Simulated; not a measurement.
## Electronic structure of BClH$_{2}$Si in real space

Input

```
crystal:
  periodic: [false, false, false]
  atoms:
    - {symbol: B, position_ang: [0.099717, -0.110146, 0.223117]}
    - {symbol: Cl, position_ang: [-0.861226, -0.427062, -1.685652]}
    - {symbol: Si, position_ang: [-1.787077, -0.686183, 0.295907]}
    - {symbol: H, position_ang: [0.983645, -0.934644, 0.286557]}
    - {symbol: H, position_ang: [0.371041, 1.068835, 0.262321]}
basis:
  gaussian:
    orbitals: def2-TZVPD
hamiltonian:
  xc: pbe0
output: {forces: true, orbitals: {seedname: orbitals}}
```

Run with:

```sh
dft run input.yaml --threads 1 --pin off --max-ram 2610MiB --events-out events.jsonl --progress --plain --runs-dir runs
```

Geometry: PBE0-D3(BJ)/def2-SVP.

Theory: isolated molecule in a Gaussian basis; Kohn-Sham density functional theory, functional PBE0.

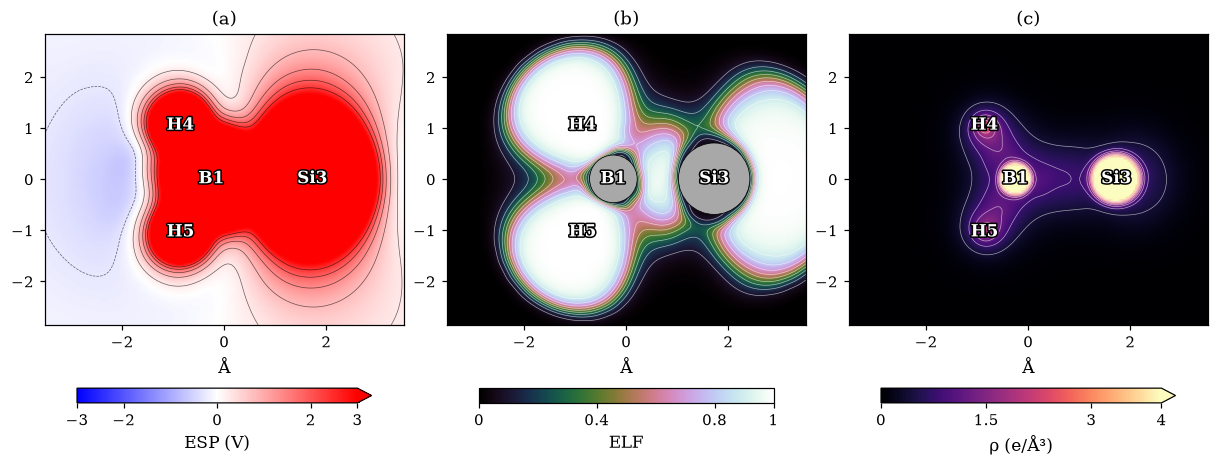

Figure 1. (a) electrostatic potential; (b) ELF; (c) total electron density on the plane of atoms Si3, B1 and H4. Grey discs cover the atomic cores in the ELF map.

> Describe what can be read from this map.

The plane passes through B, Si and H nuclei.
Si–B (1.97 Å): the density is about 0.82 e/Å³ at the midpoint; the ELF peaks at about 0.95 between the atoms; a shared electron pair.
B–H (1.21 Å): the density is about 1.2 e/Å³ at the midpoint; the ELF climbs to about 1 towards the hydrogen, as it does in any bond to H: an ordinary covalent bond to hydrogen.
The ELF also peaks beside Si3, away from the bonds: lone-pair regions.
In this plane, outside the dense part of the molecule, the potential is most negative (−0.7 V) near H4 and H5.

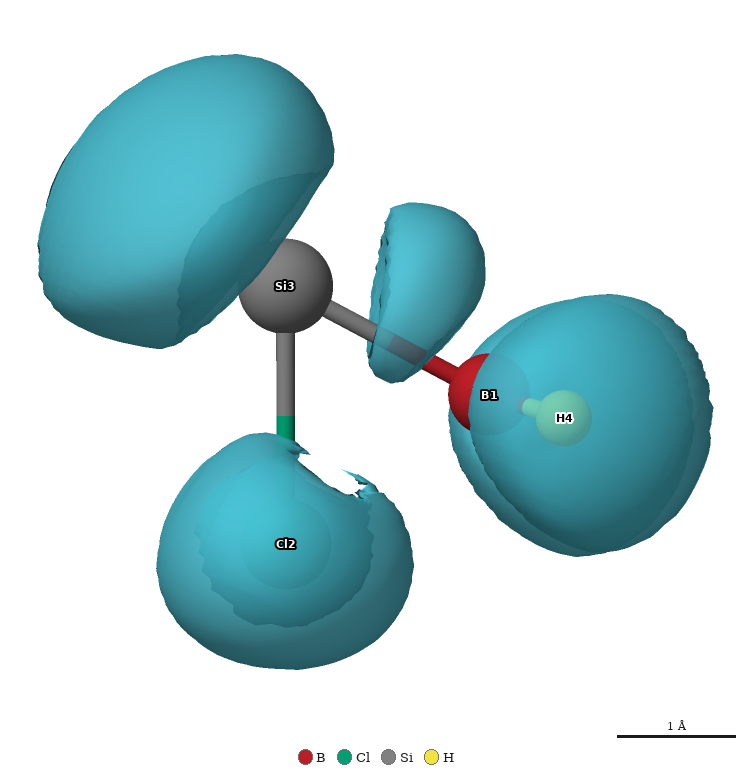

Figure 2. Isosurface of the ELF at 0.8 (cyan), seen across its widest extent. Only the valence region is drawn (cores and ρ < 0.01 e/Å³ removed).

> Identify the bonds, lone pairs and shells in this picture.

At this value the surface marks out one region between bonded B–Si atoms (shared pairs), two regions around hydrogen nuclei, one lobe on Si, pointing away from the bonds (lone pairs) and one region wrapped around Cl (its lone pairs, merged into a ring or cap).


 Si–Cl (2.20 Å): the ELF peaks at about 0.85 between the atoms: a shared but strongly polarised pair.

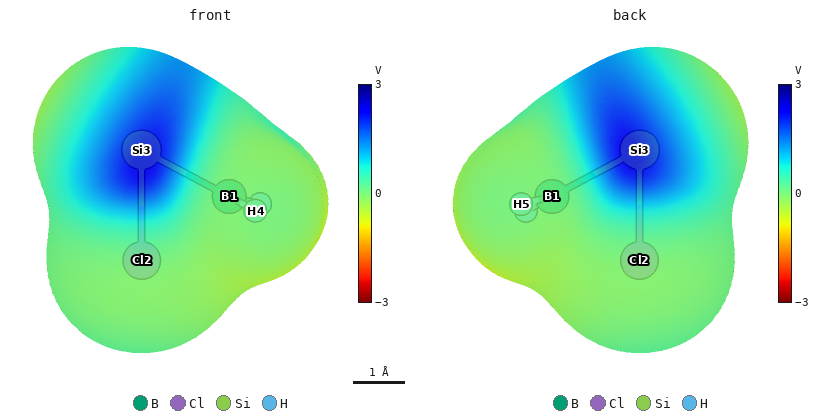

Figure 3. The molecular electrostatic potential painted on the density surface at 0.002 e/bohr³, seen from the front and from behind; red is negative and blue positive.

> Where is the surface potential most negative and most positive?

The most negative region (about −0.6 V, or −14 kcal/mol for a unit charge) lies over H4, the most positive (about +2.3 V, or +53 kcal/mol for a unit charge) over Si3.

> How polar is the molecule by this calculation?

Its dipole moment is 1.28 D.

The run behind this (5 atoms in its input) took 7.8 s (wall time) on one thread of Arm Neoverse N1. The host was shared, so the time is rough. The program was a development build.
